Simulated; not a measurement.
## Run report: GeSe$_{2}$, single-point calculation

System: GeSe$_{2}$ (slab, 3 atoms in the cell).
Method: DFT PBE+D3(BJ), scalar-relativistic, plane waves, PAW, no spin polarisation.

Figures and captions count atoms from 1; the log counts them from 0 in places.

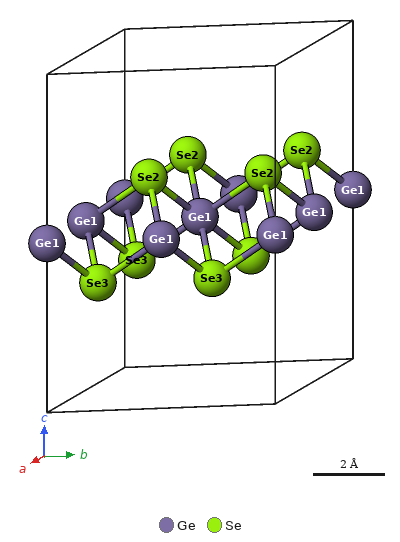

The structure (ball-and-stick view of the 2 × 2 repeat of the cell, with the vacuum cut short, seen slightly off an axis; atoms are numbered from 1 in the order of the input). An atom can appear more than once, as a periodic image. Near neighbours in the periodic cell (some may lie outside the picture): Ge has 6 Se at 2.35 Å; Se has 3 Ge at 2.35 Å.

### The input
```yaml
crystal:
  lattice:
    - [3.2821152, 0.0, 0.0]
    - [-1.6410576, 2.8423951413, 0.0]
    - [0.0, 0.0, 32.0]
  atoms:
    - { symbol: Ge, position: [0.0, 0.0, 0.5] }
    - { symbol: Se, position: [0.3333333333, 0.6666666667, 0.5434962861] }
    - { symbol: Se, position: [0.6666666667, 0.3333333333, 0.4565037139] }
  periodic: [true, true, false]
basis:
  ecutwfc: 420
kpoints:
  mp_grid: { grid: [6, 6, 1] }
hamiltonian:
  xc: pbe
  dispersion: d3bj
scf:
  occupations: { method: gaussian, width: 0.1 }
output:
  forces: true
  stress: true
  eigenvalues: true
```

Launched with:
```bash
dft run input.yaml --threads 2 --pin off --max-ram 5120MiB --backend cpu --events-out ev --progress --plain --runs-dir out
```

### Log
```
Engine: dft, aarch64-unknown-linux-gnu
Pseudopotentials: kind: paw
Pseudopotential: Ge, paw, valence charge 14, recommended cutoff 420 eV (normal), Ge.paw
Pseudopotential: Se, paw, valence charge 16, recommended cutoff 420 eV (normal), Se.paw
Functional definition: PBE
  parameter kappa = 0.804
  parameter beta = 0.06672455060314922
  exchange = pbe_x(kappa = kappa, mu = beta*pi^2/3)
  correlation = pbe_c(beta = beta)
Crystal: 3 atoms, lattice volume = 298.530 Å³
Basis set: ecut = 420 eV, 5951 PW (Γ), exchange–correlation on 48×48×432 points (8 copies of the dense FFT grid, shifted against one another)
Bands: 28, of which v1, the nominal top of the filled ones, is band 23 counted from 1 (22 counted from 0)
Symmetry: 12 space group operations
Space group: P-3m1 (ITA 164), of the structure as read, at distance tolerance 6.7e-5 Å
k-points: 7 of 36
Non-local potential: Ge, projectors of the file, l = 0: 2, l = 1: 2, l = 2: 3, l = 3: 1
Non-local potential: Se, projectors of the file, l = 0: 2, l = 1: 2, l = 2: 3, l = 3: 1
PAW form: soft (Blöchl's): semilocal exchange-correlation on the pseudo side does not see the compensation charge
PAW one-centre angular grid: Ge, 590 points (default); XC on 64 Gauss nodes
PAW one-centre angular grid: Se, 590 points (default); XC on 64 Gauss nodes
Initial density: superposition of atomic densities (neutral atoms: chi_scale 0, normalization atom), corrected by the library's trained network
Initial wavefunctions: pseudopotential atomic-orbital guess
Functional: x = pbe(κ = 0.804, μ = 0.2195149727645171), c = pbe(β = 0.06672455060314922)
SCF iter   1: F=—  HF=-15232.950865 eV  |F-HF|=—  |Δ(HF+E_count)|=         —  Δρ=1.32e-3  dr2=5.83e-3  ethr=1.77e-3  ⟨swp⟩=13.4  Hψ=1367  notcnv=0
preconditioner: auto → LDOS  [insulator: Δε(μ)=0.705 eV  Ē_g=11.424 eV  σ=0.100 eV  W_gap=0.52  n_scr=20 (ndim 8)  ℏωp=8.6 eV  f_vac=0.794  D(μ)=2.11/eV (n_scr^D=10)  ε∞_Penn≈1.6  β→1.0]
SCF iter   2: F=—  HF=-15232.950687 eV  |F-HF|=—  |Δ(HF+E_count)|=   1.78e-4  Δρ=4.17e-4  dr2=1.57e-3  ethr=1.27e-5  ⟨swp⟩=4.9  Hψ=622  notcnv=0  defer=4
SCF iter   3: F=—  HF=-15232.950609 eV  |F-HF|=—  |Δ(HF+E_count)|=   7.82e-5  Δρ=2.26e-4  dr2=2.64e-4  ethr=3.40e-6  ⟨swp⟩=3.4  Hψ=397  notcnv=0  defer=4
SCF iter   4: F=—  HF=-15232.950546 eV  |F-HF|=—  |Δ(HF+E_count)|=   6.32e-5  Δρ=5.76e-5  dr2=2.32e-5  ethr=5.74e-7  ⟨swp⟩=2.9  Hψ=306  notcnv=0  defer=4
SCF iter   5: F=—  HF=-15232.950591 eV  |F-HF|=—  |Δ(HF+E_count)|=   4.51e-5  Δρ=2.07e-5  dr2=1.26e-6  ethr=5.05e-8  ⟨swp⟩=3.7  Hψ=391  notcnv=0  defer=4
SCF iter   6: F=-15232.950591 eV  HF=-15232.950591 eV  |F-HF|=1.72e-7  |Δ(HF+E_count)|=   4.82e-8  Δρ=4.53e-6  dr2=6.42e-8  ethr=2.17e-10  ⟨swp⟩=15.1  Hψ=1426  notcnv=0
SCF 1 converged in 6 iterations: F = -15232.950591 eV  dr2 = 6.42e-8
  greatest PAW one-centre occupation: 1.000 electrons in one spin orbital (limit 2), on the Se atom at site 2 (counted from 0), in its partial waves of l = 2
SCF converged after 6 iterations
Free energy (F): -15232.950591 eV
Harris-Foulkes:  -15232.950591 eV  (|F-HF|=1.72e-7)
Internal energy: -15232.939655 eV  (E = F + TS)
E sigma→0 (E₀):  -15232.945123 eV
Entropy (-TS):   -0.010936 eV (-3.645 meV/atom)
Fermi energy:    -5.015755 eV
--- Per-component energies (eV) ---
  E_band       = -1543.795343
  E_kinetic    = 362.813704
  E_local      = -141051.355693  (includes V_loc(G=0)·N_el)
  E_nonlocal   = -770.074901
  E_hartree    = 70029.935785
  E_xc         = -289.997330
  E_vxc        = -269.057647  (∫ρ·V_xc dr)
  E_paw        = -5843.459746  (= ΣΔE_a)
  E_vpaw       = 123.966187  (= ΣTr[D̂ρ^β])
  E_aug_tail   = -0.000867  (compensation charges beyond the density's cutoff)
  E_ewald      = 62330.137784
  E_disp       = -0.938390  (pairwise vdW)
  E_smearing   = -0.010936  (= −TS)
  E_closure    = 0.000000  (closes the sum)
  Σ components = -15232.950591   (vs F -15232.950591, Δ=0.00e0)
--- Forces (eV/Å), atoms counted from 1 ---
  atom   1  Ge     0.00000000    -0.00000000     0.00000000
  atom   2  Se     0.00000000     0.00000000     3.57290903
  atom   3  Se     0.00000000    -0.00000000    -3.57290903
  max |Σ_I F_I| component: 8.41e-29 eV/Å
--- 2D stress c σ (N/m, compression-positive) ---
       19.566193      -0.000000       0.000000
       -0.000000      19.566193       0.000000
        0.000000       0.000000       0.000000
  P = ½ c Tr σ = 19.5662 N/m
--- Band table (eV; the first three rows and the last of 7) ---
  k-point 0: bands = ["-52.7190", "-52.7190", "-52.7190", "-52.7190", "-52.6818", "-52.6818", "-52.6799", "-52.6799", "-52.6663", "-52.6654", "-30.2376", "-30.2376", "-30.1861", "-30.1760", "-30.1760", "-22.3659", "-19.5402", "-12.3504", "-7.5778", "-5.8156", "-5.8156", "-5.2270", "-5.2270", "-2.2867", "-1.0860 (-1.0860°)", "-0.4219", "-0.4219", "-0.4206"]
  k-point 1: bands = ["-52.7191", "-52.7189", "-52.7178", "-52.7178", "-52.6821", "-52.6819", "-52.6805", "-52.6800", "-52.6656", "-52.6648", "-30.2508", "-30.2296", "-30.1837", "-30.1770", "-30.1738", "-21.9055", "-19.1659", "-12.1952", "-8.9234", "-7.3313", "-7.1248", "-7.0292", "-5.0218", "-2.3303", "-0.8012 (-0.8012°)", "-0.0218 (-0.0227°)", "0.4955", "0.5032"]
  k-point 2: bands = ["-52.7192", "-52.7188", "-52.7155", "-52.7154", "-52.6828", "-52.6821", "-52.6815", "-52.6802", "-52.6641", "-52.6636", "-30.2802", "-30.2194", "-30.1952", "-30.1631", "-30.1600", "-20.5806", "-18.3345", "-13.4102", "-11.2059", "-9.1606", "-8.3986", "-6.7544", "-5.5431", "-4.3009", "-0.6477", "-0.3459", "1.0651", "1.3594"]
  k-point 6: bands = ["-52.7168", "-52.7163", "-52.7160", "-52.7160", "-52.6834", "-52.6821", "-52.6821", "-52.6806", "-52.6630", "-52.6630", "-30.2577", "-30.2577", "-30.1761", "-30.1761", "-30.1538", "-18.1737", "-18.1737", "-15.3213", "-11.0862", "-11.0862", "-10.8230", "-6.9544", "-6.9544", "-3.4952", "0.4242", "0.4242", "1.7172", "4.0673"]
  ° read free of the cell's end (the report's vacuum.weakly_bound_levels)
```

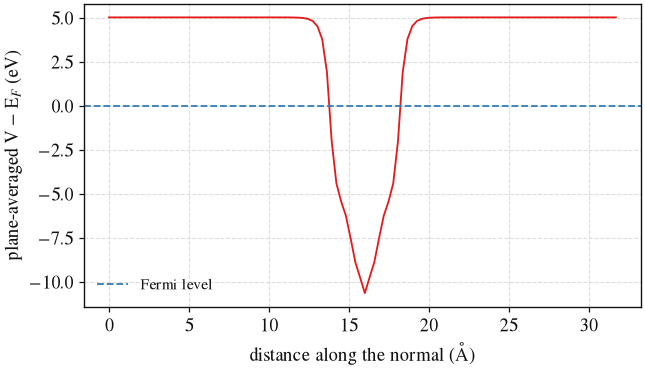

Plane average of the electrostatic potential energy of an electron across the cell, from the Fermi level. The vacuum level lies 5.02 eV above the Fermi level.

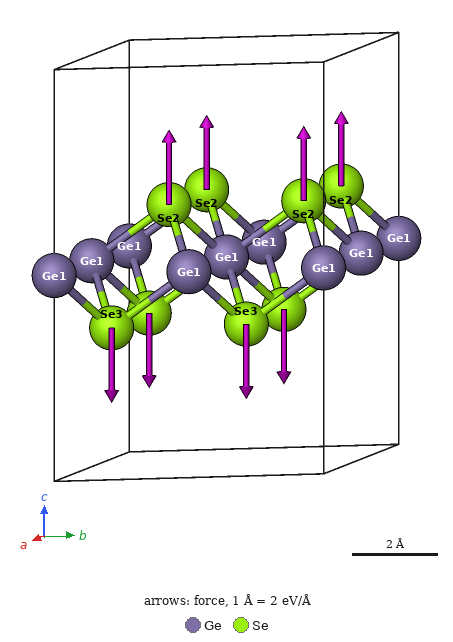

Forces on the atoms as pink arrows (ball-and-stick view of the 2 × 2 repeat of the cell, with the vacuum cut short, seen slightly off an axis; atoms are numbered from 1 in the order of the input). The largest act on Se2, Se3 (3.57 eV/Å). The geometry is not a stationary point of this energy.

### Summary

```csv
quantity,value
outcome,converged
electrons treated,46
free energy,−15232.9506 eV
"work function, top face",5.02 eV
"work function, bottom face",5.02 eV
Fermi energy,−5.016 eV
gap on the k-point mesh,none (metallic)
work function (upper face),5.02 eV
largest force (length of the vector),3.573 eV/Å
hardware,"2 threads of Arm Neoverse V2, 24 GiB of memory available, shared host"
wall time,1.8 s (CPU time 3.4 s)
peak memory,0.53 GiB
```
